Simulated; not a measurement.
# YAuO3: a trial structure relaxed, part 2 of 3

Where does YAuO3 go from the start given, tetragonal perovskite type (P4mm, No. 99)?

DFT PBE, scalar-relativistic, plane waves, PAW.

## 3. Rough relaxation on the coarse mesh

input.yaml reads:

```yaml
crystal:
  lattice:
    - [3.8603425562, 0.0, 0.0]
    - [0.0, 3.8603425562, 0.0]
    - [0.0, 0.0, 3.9087177762]
  atoms:
    - { symbol: "Y", position: [0.0, 0.0, 0.0] }
    - { symbol: Au, position: [0.5, 0.5, 0.515] }
    - { symbol: O, position: [0.5, 0.5, 0.975] }
    - { symbol: O, position: [0.0, 0.5, 0.485] }
    - { symbol: O, position: [0.5, 0.0, 0.485] }
basis:
  ecutwfc: 420
kpoints:
  mp_grid: { grid: [4, 4, 4] }
hamiltonian:
  xc: pbe
scf:
  occupations: { method: gaussian, width: 0.1 }
  lower_state_search: "off"
output:
  forces: true
  stress: true
  eigenvalues: true
relax:
  adjacent_minimum: "off"
  f_tol: 0.04
  max_steps: 70
  cell: { stress_tol: 0.4 }
```

Launch:

```
$ dft run input.yaml --threads 1 --pin off --max-ram 2560MiB --backend cpu --events-out ev --progress --plain --runs-dir out
```

Standard output:

```text
Warning: RAYON_NUM_THREADS=1 ignored (pool sized by the plan → 1); use --threads N
Engine: dft, aarch64-unknown-linux-gnu
Pseudopotentials: kind: paw
Pseudopotential: Y, paw, valence charge 11, recommended cutoff 420 eV (normal), Y.paw
Pseudopotential: Au, paw, valence charge 19, recommended cutoff 420 eV (normal), Au.paw
Pseudopotential: O, paw, valence charge 6, recommended cutoff 420 eV (normal), O.paw
Functional definition: PBE
  parameter kappa = 0.804
  parameter beta = 0.06672455060314922
  exchange = pbe_x(kappa = kappa, mu = beta*pi^2/3)
  correlation = pbe_c(beta = beta)
Crystal: 5 atoms, lattice volume = 58.249 Å³
Basis set: ecut = 420 eV, 1173 PW (Γ), exchange–correlation on 54×54×54 points (8 copies of the dense FFT grid, shifted against one another)
Bands: 29, of which v1, the nominal top of the filled ones, is band 24 counted from 1 (23 counted from 0)
Symmetry: 8 space group operations
Space group: P4mm (ITA 99), of the structure as read, at distance tolerance 3.9e-5 Å
k-points: 18 of 64 (time reversal used)
Non-local potential: Y, projectors of the file, l = 0: 3, l = 1: 2, l = 2: 2, l = 3: 1
Non-local potential: Au, projectors of the file, l = 0: 3, l = 1: 2, l = 2: 2, l = 3: 1
Non-local potential: O, projectors of the file, l = 0: 2, l = 1: 2, l = 2: 1
PAW form: soft (Blöchl's): semilocal exchange-correlation on the pseudo side does not see the compensation charge
PAW one-centre angular grid: Y, 590 points (default); XC on 64 Gauss nodes
PAW one-centre angular grid: Au, 590 points (default); XC on 64 Gauss nodes
PAW one-centre angular grid: O, 110 points (default); XC on 64 Gauss nodes
Initial density: superposition of atomic densities (neutral atoms: chi_scale 0, normalization atom), corrected by the library's trained network
Initial wavefunctions: pseudopotential atomic-orbital guess
Functional: x = pbe(κ = 0.804, μ = 0.2195149727645171), c = pbe(β = 0.06672455060314922)
SCF iter   1: F=—  HF=-18696.280818 eV  |F-HF|=—  |Δ(HF+E_count)|=         —  Δρ=1.14e-2  dr2=8.98e-2  ethr=1.77e-3  ⟨swp⟩=5.6  Hψ=1916  notcnv=0
preconditioner: auto → Kerker (q_TF=auto, 2.642 Å⁻¹)  [metal: Δε(μ)=0.044 eV  Ē_g=13.284 eV  σ=0.100 eV  W_gap=0.23  n_scr=18 (ndim 8)  ℏωp=30.0 eV  f_vac=0.000  D(μ)=4.40/eV (n_scr^D=56)]
SCF iter   2: F=—  HF=-18696.276330 eV  |F-HF|=—  |Δ(HF+E_count)|=   4.49e-3  Δρ=5.42e-3  dr2=2.70e-2  ethr=1.87e-4  ⟨swp⟩=1.0  Hψ=666  notcnv=0
SCF iter   3: F=—  HF=-18696.274499 eV  |F-HF|=—  |Δ(HF+E_count)|=   1.83e-3  Δρ=1.07e-3  dr2=9.00e-4  ethr=5.63e-5  ⟨swp⟩=1.2  Hψ=517  notcnv=0  defer=1
SCF iter   4: F=—  HF=-18696.274514 eV  |F-HF|=—  |Δ(HF+E_count)|=   1.54e-5  Δρ=3.43e-4  dr2=8.16e-5  ethr=1.88e-6  ⟨swp⟩=2.6  Hψ=909  notcnv=0  defer=4
SCF iter   5: F=—  HF=-18696.274290 eV  |F-HF|=—  |Δ(HF+E_count)|=   2.24e-4  Δρ=1.05e-4  dr2=4.33e-6  ethr=1.70e-7  ⟨swp⟩=2.0  Hψ=721  notcnv=0  defer=4
SCF iter   6: F=—  HF=-18696.274290 eV  |F-HF|=—  |Δ(HF+E_count)|=   5.36e-7  Δρ=2.86e-5  dr2=3.03e-7  ethr=9.01e-9  ⟨swp⟩=2.0  Hψ=780  notcnv=0  defer=4
SCF iter   7: F=—  HF=-18696.274290 eV  |F-HF|=—  |Δ(HF+E_count)|=   5.44e-8  Δρ=1.53e-5  dr2=1.31e-7  ethr=2.08e-10  ⟨swp⟩=6.1  Hψ=2059  notcnv=0
SCF iter   8: F=-18696.274290 eV  HF=-18696.274290 eV  |F-HF|=5.20e-9  |Δ(HF+E_count)|=   1.23e-8  Δρ=4.33e-6  dr2=1.40e-8  ethr=2.08e-10  ⟨swp⟩=4.2  Hψ=1667  notcnv=0
SCF 1 converged in 8 iterations: F = -18696.274290 eV  dr2 = 1.40e-8
relax step   1: F+E_penalty+E_count = -18696.27429027 eV  Δ(F+E_penalty+E_count) = +0.000e0 eV  max|allowed force component| = 7.427e0 eV/Å  Δτ_max = 0.0000 Å  P = +41.906 GPa  Ω = 58.249 Å³  (8 SCF iters, dr2 threshold 1.00e-7 eV, accepted)
Crystal: 5 atoms, lattice volume = 66.813 Å³
Basis set: ecut = 420 eV, 1325 PW (Γ), exchange–correlation on 54×54×54 points (8 copies of the dense FFT grid, shifted against one another)
Initial density: handed on by an earlier stage of this run
Initial wavefunctions: those handed on with the density
iter 1 solved again at ethr=1.52e-3 eV; its pass at ethr=3.10e-3 eV (dr2=7.28e-1 eV) is discarded
SCF iter   1: F=—  HF=-18698.077068 eV  |F-HF|=—  |Δ(HF+E_count)|=         —  Δρ=2.57e-2  dr2=7.35e-1  ethr=1.52e-3  ⟨swp⟩=1.0  Hψ=2751  notcnv=0
preconditioner: auto → Kerker (q_TF=auto, 2.582 Å⁻¹)  [metal: Δε(μ)=0.052 eV  Ē_g=12.531 eV  σ=0.100 eV  W_gap=0.28  n_scr=18 (ndim 8)  ℏωp=28.0 eV  f_vac=0.000  D(μ)=5.73/eV (n_scr^D=80)]
SCF iter   2: F=—  HF=-18697.945490 eV  |F-HF|=—  |Δ(HF+E_count)|=   1.32e-1  Δρ=1.46e-2  dr2=3.46e-1  ethr=1.52e-3  ⟨swp⟩=1.6  Hψ=617  notcnv=0  defer=2
SCF iter   3: F=—  HF=-18697.851701 eV  |F-HF|=—  |Δ(HF+E_count)|=   9.38e-2  Δρ=4.87e-3  dr2=1.20e-2  ethr=7.21e-4  ⟨swp⟩=2.4  Hψ=895  notcnv=0  defer=7
SCF iter   4: F=—  HF=-18697.849213 eV  |F-HF|=—  |Δ(HF+E_count)|=   2.49e-3  Δρ=1.52e-3  dr2=2.38e-3  ethr=2.49e-5  ⟨swp⟩=2.2  Hψ=980  notcnv=0  defer=8
SCF iter   5: F=—  HF=-18697.848906 eV  |F-HF|=—  |Δ(HF+E_count)|=   3.07e-4  Δρ=4.95e-4  dr2=3.46e-4  ethr=4.96e-6  ⟨swp⟩=1.8  Hψ=590  notcnv=0  defer=8
SCF iter   6: F=—  HF=-18697.848626 eV  |F-HF|=—  |Δ(HF+E_count)|=   2.80e-4  Δρ=2.16e-4  dr2=1.94e-5  ethr=7.21e-7  ⟨swp⟩=2.3  Hψ=760  notcnv=0  defer=8
SCF iter   7: F=—  HF=-18697.848626 eV  |F-HF|=—  |Δ(HF+E_count)|=   2.26e-7  Δρ=1.07e-4  dr2=6.40e-6  ethr=4.05e-8  ⟨swp⟩=2.2  Hψ=734  notcnv=0  defer=8
SCF iter   8: F=—  HF=-18697.848626 eV  |F-HF|=—  |Δ(HF+E_count)|=   4.01e-7  Δρ=2.13e-5  dr2=6.37e-7  ethr=1.33e-8  ⟨swp⟩=1.1  Hψ=515  notcnv=0  defer=8
SCF iter   9: F=-18697.848626 eV  HF=-18697.848626 eV  |F-HF|=3.14e-8  |Δ(HF+E_count)|=   4.75e-8  Δρ=6.61e-6  dr2=5.94e-8  ethr=1.04e-9  ⟨swp⟩=7.0  Hψ=2025  notcnv=0
SCF 2 converged in 9 iterations: F = -18697.848626 eV  dr2 = 5.94e-8
relax step   2: F+E_penalty+E_count = -18697.84862563 eV  Δ(F+E_penalty+E_count) = -1.574e0 eV  max|allowed force component| = 2.021e0 eV/Å  Δτ_max = 0.0565 Å  P = +5.962 GPa  Ω = 66.813 Å³  energy of the carried Pulay correction = -3.105e-2 eV  (9 SCF iters, dr2 threshold 5.00e-7 eV, accepted)
Crystal: 5 atoms, lattice volume = 68.717 Å³
Basis set: ecut = 420 eV, 1357 PW (Γ), exchange–correlation on 54×54×54 points (8 copies of the dense FFT grid, shifted against one another)
iter 1 solved again at ethr=3.68e-4 eV; its pass at ethr=3.10e-3 eV (dr2=1.77e-1 eV) is discarded
SCF iter   1: F=—  HF=-18698.249844 eV  |F-HF|=—  |Δ(HF+E_count)|=         —  Δρ=1.81e-2  dr2=1.78e-1  ethr=3.68e-4  ⟨swp⟩=1.0  Hψ=2573  notcnv=0
preconditioner: auto → Kerker (q_TF=auto, 2.570 Å⁻¹)  [metal: Δε(μ)=0.036 eV  Ē_g=12.180 eV  σ=0.100 eV  W_gap=0.20  n_scr=18 (ndim 8)  ℏωp=27.6 eV  f_vac=0.000  D(μ)=5.70/eV (n_scr^D=80)]
SCF iter   2: F=—  HF=-18698.221295 eV  |F-HF|=—  |Δ(HF+E_count)|=   2.85e-2  Δρ=9.74e-3  dr2=7.34e-2  ethr=3.68e-4  ⟨swp⟩=1.4  Hψ=531  notcnv=0
SCF iter   3: F=—  HF=-18698.199115 eV  |F-HF|=—  |Δ(HF+E_count)|=   2.22e-2  Δρ=3.49e-3  dr2=1.07e-2  ethr=1.53e-4  ⟨swp⟩=2.1  Hψ=917  notcnv=0
SCF iter   4: F=—  HF=-18698.196934 eV  |F-HF|=—  |Δ(HF+E_count)|=   2.18e-3  Δρ=1.41e-3  dr2=1.45e-3  ethr=2.22e-5  ⟨swp⟩=1.7  Hψ=712  notcnv=0
SCF iter   5: F=—  HF=-18698.197057 eV  |F-HF|=—  |Δ(HF+E_count)|=   1.23e-4  Δρ=3.21e-4  dr2=8.45e-5  ethr=3.03e-6  ⟨swp⟩=2.4  Hψ=815  notcnv=0
SCF iter   6: F=—  HF=-18698.196911 eV  |F-HF|=—  |Δ(HF+E_count)|=   1.46e-4  Δρ=8.96e-5  dr2=4.16e-6  ethr=1.76e-7  ⟨swp⟩=2.0  Hψ=861  notcnv=0
SCF iter   7: F=—  HF=-18698.196914 eV  |F-HF|=—  |Δ(HF+E_count)|=   3.16e-6  Δρ=2.85e-5  dr2=5.85e-7  ethr=1.04e-9  ⟨swp⟩=7.6  Hψ=2338  notcnv=0
SCF iter   8: F=-18698.196914 eV  HF=-18698.196914 eV  |F-HF|=3.45e-9  |Δ(HF+E_count)|=   1.17e-7  Δρ=1.04e-5  dr2=9.79e-8  ethr=1.04e-9  ⟨swp⟩=4.3  Hψ=1786  notcnv=0
the search or the solves at the SCF's close seem to have found levels that the self-consistency loop had missed (the run counts 1). By its estimate they hold under 1e-12 electrons; where the run keeps them, the occupations were computed again with them
SCF 3 converged in 8 iterations: F = -18698.196914 eV  dr2 = 9.79e-8
relax step   3: F+E_penalty+E_count = -18698.19691403 eV  Δ(F+E_penalty+E_count) = -3.483e-1 eV  max|allowed force component| = 1.208e0 eV/Å  Δτ_max = 0.1950 Å  P = +2.390 GPa  Ω = 68.717 Å³  energy of the carried Pulay correction = -3.740e-2 eV  (8 SCF iters, dr2 threshold 5.00e-7 eV, accepted)
[... from here on, the SCF cycles and remarks between the steps are left out ...]
relax step   4: F+E_penalty+E_count = -18698.59884632 eV  Δ(F+E_penalty+E_count) = -4.019e-1 eV  max|allowed force component| = 9.159e-1 eV/Å  Δτ_max = 0.1962 Å  P = +3.356 GPa  Ω = 69.763 Å³  energy of the carried Pulay correction = -4.080e-2 eV  (10 SCF iters, dr2 threshold 5.00e-7 eV, accepted)
relax step   5: F+E_penalty+E_count = -18698.84650634 eV  Δ(F+E_penalty+E_count) = -2.477e-1 eV  max|allowed force component| = 3.902e-1 eV/Å  Δτ_max = 0.1952 Å  P = +4.651 GPa  Ω = 71.687 Å³  energy of the carried Pulay correction = -4.692e-2 eV  (10 SCF iters, dr2 threshold 5.00e-7 eV, accepted)
relax step   6: F+E_penalty+E_count = -18698.91367746 eV  Δ(F+E_penalty+E_count) = -6.717e-2 eV  max|allowed force component| = 3.757e-1 eV/Å  Δτ_max = 0.0091 Å  P = +0.087 GPa  Ω = 73.522 Å³  energy of the carried Pulay correction = -5.259e-2 eV  (9 SCF iters, dr2 threshold 5.00e-7 eV, accepted)
relax step   7: F+E_penalty+E_count = -18698.98245208 eV  Δ(F+E_penalty+E_count) = -6.877e-2 eV  max|allowed force component| = 1.762e-1 eV/Å  Δτ_max = 0.0625 Å  P = -4.508 GPa  Ω = 74.797 Å³  energy of the carried Pulay correction = -5.644e-2 eV  (8 SCF iters, dr2 threshold 5.00e-7 eV, accepted)
relax step   8: F+E_penalty+E_count = -18699.01621475 eV  Δ(F+E_penalty+E_count) = -3.376e-2 eV  max|allowed force component| = 2.626e-1 eV/Å  Δτ_max = 0.0301 Å  P = +1.741 GPa  Ω = 71.850 Å³  energy of the carried Pulay correction = -4.742e-2 eV  (7 SCF iters, dr2 threshold 5.00e-7 eV, accepted)
relax step   9: F+E_penalty+E_count = -18699.02301686 eV  Δ(F+E_penalty+E_count) = -6.802e-3 eV  max|allowed force component| = 9.048e-3 eV/Å  Δτ_max = 0.0144 Å  P = +0.162 GPa  Ω = 72.538 Å³  energy of the carried Pulay correction = -4.956e-2 eV  (7 SCF iters, dr2 threshold 5.00e-7 eV, accepted)
relax step  10: F+E_penalty+E_count = -18699.25105313 eV  Δ(F+E_penalty+E_count) = -2.280e-1 eV  max|allowed force component| = 1.437e-2 eV/Å  Δτ_max = 0.0000 Å  P = +3.949 GPa  Ω = 72.538 Å³  stress off target by 7.00e0 GPa  SCF on the basis re-selected at this cell (its energy is not comparable with the rows above)  (8 SCF iters)
relax step  11: F+E_penalty+E_count = -18699.30808072 eV  Δ(F+E_penalty+E_count) = -5.703e-2 eV  max|allowed force component| = 1.205e-1 eV/Å  Δτ_max = 0.0228 Å  P = +0.861 GPa  Ω = 74.883 Å³  energy of the carried Pulay correction = -8.461e-3 eV  (7 SCF iters, dr2 threshold 5.00e-7 eV, accepted)
relax step  12: F+E_penalty+E_count = -18699.31310756 eV  Δ(F+E_penalty+E_count) = -5.027e-3 eV  max|allowed force component| = 7.028e-2 eV/Å  Δτ_max = 0.0051 Å  P = +0.024 GPa  Ω = 75.670 Å³  energy of the carried Pulay correction = -1.180e-2 eV  (6 SCF iters, dr2 threshold 5.00e-7 eV, accepted)
relax step  13: F+E_penalty+E_count = -18699.31362487 eV  Δ(F+E_penalty+E_count) = -5.173e-4 eV  max|allowed force component| = 1.944e-2 eV/Å  Δτ_max = 0.0034 Å  P = -0.045 GPa  Ω = 75.756 Å³  energy of the carried Pulay correction = -1.218e-2 eV  (5 SCF iters, dr2 threshold 4.99e-7 eV, accepted)
relax step  14: F+E_penalty+E_count = -18699.33121116 eV  Δ(F+E_penalty+E_count) = -1.759e-2 eV  max|allowed force component| = 1.917e-2 eV/Å  Δτ_max = 0.0000 Å  P = +0.074 GPa  Ω = 75.756 Å³  stress off target by 5.61e-1 GPa  SCF on the basis re-selected at this cell (its energy is not comparable with the rows above)  (7 SCF iters)
relax step  15: F+E_penalty+E_count = -18699.33229083 eV  Δ(F+E_penalty+E_count) = -1.080e-3 eV  max|allowed force component| = 1.957e-2 eV/Å  Δτ_max = 0.0051 Å  P = -0.089 GPa  Ω = 75.920 Å³  energy of the carried Pulay correction = -4.861e-4 eV  (5 SCF iters, dr2 threshold 5.00e-7 eV, accepted)
Basis set: ecut = 420 eV, 1505 PW (Γ), exchange–correlation on 54×54×72 points (8 copies of the dense FFT grid, shifted against one another)
iter 1 solved again at ethr=1.72e-7 eV; its pass at ethr=3.10e-3 eV (dr2=8.24e-5 eV) is discarded
SCF iter   1: F=—  HF=-18699.332320 eV  |F-HF|=—  |Δ(HF+E_count)|=         —  Δρ=8.54e-5  dr2=2.98e-7  ethr=1.72e-7  ⟨swp⟩=3.0  Hψ=3283  notcnv=0
preconditioner: auto → LDOS  [insulator: Δε(μ)=0.287 eV  Ē_g=12.311 eV  σ=0.100 eV  W_gap=0.83  n_scr=18 (ndim 8)  ℏωp=26.3 eV  f_vac=0.111  D(μ)=0.81/eV (n_scr^D=2)  ε∞_Penn≈5.6  β→1.0]
SCF iter   2: F=—  HF=-18699.332555 eV  |F-HF|=—  |Δ(HF+E_count)|=   2.36e-4  Δρ=9.92e-6  dr2=5.38e-8  ethr=6.21e-10  ⟨swp⟩=2.0  Hψ=941  notcnv=0
SCF iter   3: F=—  HF=-18699.332555 eV  |F-HF|=—  |Δ(HF+E_count)|=   1.03e-8  Δρ=9.69e-6  dr2=6.39e-8  ethr=1.12e-10  ⟨swp⟩=2.0  Hψ=853  notcnv=0
SCF iter   4: F=-18699.332555 eV  HF=-18699.332555 eV  |F-HF|=1.07e-9  |Δ(HF+E_count)|=   1.33e-8  Δρ=1.75e-6  dr2=1.69e-9  ethr=6.67e-12  ⟨swp⟩=3.6  Hψ=2147  notcnv=0
SCF 16 converged in 4 iterations: F = -18699.332555 eV  dr2 = 1.69e-9
relax step  16: F+E_penalty+E_count = -18699.33255541 eV  Δ(F+E_penalty+E_count) = -2.646e-4 eV  max|allowed force component| = 1.980e-2 eV/Å  Δτ_max = 0.0000 Å  P = -0.085 GPa  Ω = 75.920 Å³  stress off target by 2.10e-1 GPa  SCF on the basis re-selected at this cell (its energy is not comparable with the rows above)  (4 SCF iters)
basis re-selected at this cell: Δ(F+E_penalty+E_count) = -2.646e-4 eV, ΔP = +0.004 GPa vs the last step (what re-selecting the basis moved, of the pressure what is left beyond the Pulay correction that the steps carried, after the strain that the cell walked since its last selection, with what the two solves' SCF thresholds leave and, on support functions, any second-order correction that the steps lacked; it is no measure of the basis error at this ecutwfc). The dense FFT grid was sized anew with the basis: this SCF ran on 27×27×36 points, the steps before it on 27×27×32, so part of this shift can come from that change (see relax.cell in the input reference). This SCF's stress stands 2.10e-1 GPa from its target on what of the cell is left free (relax.cell.stress_tol is 4.00e-1 GPa) and its largest allowed force component is 1.98e-2 eV/Å (relax.f_tol is 4.00e-2 eV/Å): within both
SCF converged after 4 iterations
Free energy (F): -18699.332555 eV
Harris-Foulkes:  -18699.332555 eV  (|F-HF|=1.07e-9)
Internal energy: -18699.328506 eV  (E = F + TS)
E sigma→0 (E₀):  -18699.330531 eV
Entropy (-TS):   -0.004049 eV (-0.810 meV/atom)
Fermi energy:    10.424888 eV
--- Per-component energies (eV) ---
  E_band       = -494.312413
  E_kinetic    = 1426.023472
  E_local      = -4688.212118  (includes V_loc(G=0)·N_el)
  E_nonlocal   = 268.396407
  E_hartree    = 1886.017835
  E_xc         = -621.183884
  E_vxc        = -754.706678  (∫ρ·V_xc dr)
  E_paw        = -13003.550038  (= ΣΔE_a)
  E_vpaw       = -517.857080  (= ΣTr[D̂ρ^β])
  E_aug_tail   = 0.008929  (compensation charges beyond the density's cutoff)
  E_ewald      = -3966.829110
  E_smearing   = -0.004049  (= −TS)
  E_closure    = 0.000000  (closes the sum)
  Σ components = -18699.332555   (vs F -18699.332555, Δ=0.00e0)
--- Forces (eV/Å), atoms counted from 1 ---
  atom   1  Y      0.00000000     0.00000000     0.00719894
  atom   2  Au    -0.00000000     0.00000000    -0.01980015
  atom   3  O      0.00000000    -0.00000000     0.00590016
  atom   4  O     -0.00000000    -0.00000000     0.00334183
  atom   5  O     -0.00000000    -0.00000000     0.00334183
  max |Σ_I F_I| component: 1.74e-5 eV/Å
--- Stress (GPa, compression-positive) ---
       -0.210413      -0.000000       0.000000
       -0.000000      -0.210413      -0.000000
        0.000000      -0.000000       0.166583
  P = ⅓ Tr σ = -0.0847 GPa (-0.847 kbar)
--- Band table (eV; the first three rows and the last of 18) ---
  k-point 0: bands = ["-95.5336", "-47.1249", "-47.1249", "-46.7171", "-32.7512", "-13.0107", "-12.5868", "-12.5868", "-8.8779", "-8.4050", "-6.1958", "3.8003", "3.8003", "4.6040", "5.2974", "5.9047", "6.5220", "6.5220", "7.2665", "7.7490", "7.7490", "9.0016", "9.0109", "9.0109", "9.2317", "11.6299", "13.4342", "14.0649", "14.2504"]
  k-point 1: bands = ["-95.5336", "-47.1249", "-47.1249", "-46.7172", "-32.7511", "-13.0234", "-12.5864", "-12.5864", "-8.8421", "-8.4032", "-6.1677", "3.7764", "3.7764", "4.3468", "5.2499", "5.9097", "6.3928", "6.3928", "6.4399", "7.8758", "7.8758", "9.0762", "9.0762", "9.2217", "9.9046", "12.3183", "13.8872", "14.0390", "14.5063"]
  k-point 2: bands = ["-95.5336", "-47.1249", "-47.1249", "-46.7172", "-32.7509", "-13.0360", "-12.5859", "-12.5859", "-8.8063", "-8.4014", "-6.1390", "3.7524", "3.7524", "4.0668", "5.2030", "5.9146", "6.0186", "6.2861", "6.2861", "7.9734", "7.9734", "9.1496", "9.1496", "9.2125", "10.3563", "13.2719", "14.0133", "14.5768", "14.7782"]
  k-point 17: bands = ["-95.5336", "-47.1276", "-47.1276", "-46.7170", "-32.7362", "-12.8942", "-12.8942", "-12.8332", "-7.9552", "-7.9552", "-6.1228", "2.0016", "2.4299", "3.2936", "4.7874", "4.8896", "4.8896", "7.2900", "8.2222", "8.2222", "8.5725", "8.5725", "8.8507", "11.3251", "12.7856", "13.8326", "13.8596", "13.8596", "13.9352"]
--- Relaxed structure (13 steps of the walk, 13 accepted, 3 SCFs on fresh bases) ---
  F+E_penalty+E_count = -18699.33255541 eV   max|allowed force component| = 1.980e-2 eV/Å   (the final SCF, on the basis selected at the relaxed cell)
  cell:  # Å, volume = 75.9203 Å³
    - [3.982038341168097, -3.8359033682811175e-34, -3.759185300915495e-32]
    - [-3.8359033682811175e-34, 3.982038341168097, 0.0]
    - [-3.8062928861375595e-32, 0.0, 4.787924487952606]
  atoms:
    - { symbol: Y, position: [-5.149908735173724e-33, 1.1530529000408385e-82, 0.14794862072790327] }
    - { symbol: Au, position: [0.5000000000000001, 0.5000000000000001, 0.5053898728941941] }
    - { symbol: O, position: [0.5000000000000001, 0.5000000000000001, 0.9911497503577993] }
    - { symbol: O, position: [3.1879793478091645e-33, 0.5000000000000001, 0.40775587801005175] }
    - { symbol: O, position: [0.5000000000000001, -1.0691058840368783e-50, 0.40775587801005175] }
```

Wall time 63 s (1 thread of Arm Neoverse V1, shared host); peak memory 0.37 GiB.

Relaxation path:

```
step  E - E(step 1) (eV/cell)  largest force component (eV/Å)  pressure (GPa)  volume (Å³)
   1                   0.0000                          7.4271           41.91        58.25
   2                  -1.5743                          2.0206            5.96        66.81
   3                  -1.9226                          1.2084            2.39        68.72
   4                  -2.3246                          0.9159            3.36        69.76
   5                  -2.5722                          0.3902            4.65        71.69
   6                  -2.6394                          0.3757            0.09        73.52
   7                  -2.7082                          0.1762           -4.51        74.80
   8                  -2.7419                          0.2626            1.74        71.85
   9                  -2.7487                          0.0090            0.16        72.54
  10                  -2.9768                          0.0144            3.95        72.54
  11                  -3.0338                          0.1205            0.86        74.88
  12                  -3.0388                          0.0703            0.02        75.67
  13                  -3.0393                          0.0194           -0.04        75.76
  14                  -3.0569                          0.0192            0.07        75.76
  15                  -3.0580                          0.0196           -0.09        75.92
  16                  -3.0583                          0.0198           -0.08        75.92
```

Step 1 is the start. Steps 10, 14, 16 each repeat the geometry before them on a plane-wave basis chosen anew, so the energy can jump there without any move.

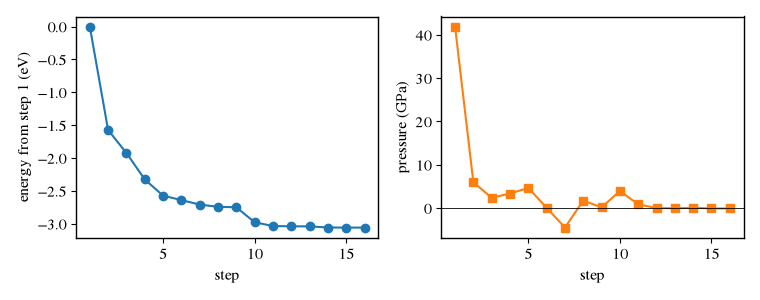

Energy and pressure along the relaxation.

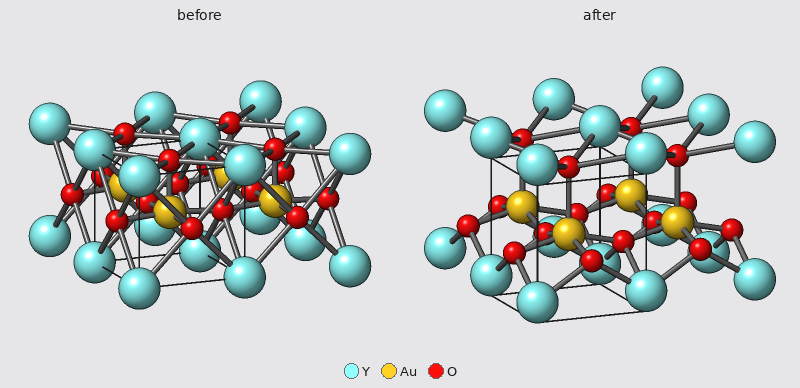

The structure before (left) and after (right) the relaxation, drawn at the same scale.

|  | before | after | change |
| --- | --- | --- | --- |
| a (Å) | 3.860 | 3.982 | +3.2 % |
| b (Å) | 3.860 | 3.982 | +3.2 % |
| c (Å) | 3.909 | 4.788 | +22.5 % |
| volume (Å³/atom) | 11.65 | 15.18 | +30.3 % |
| shortest distance (Å) | 1.798 | 2.045 | +13.7 % |
| space group (0.01 Å) | P4mm | P4mm | same |

Forces and stress were held to the start's 8 operations: a distortion of lower symmetry was not tested.

(Part 2 of 3 ends here.)
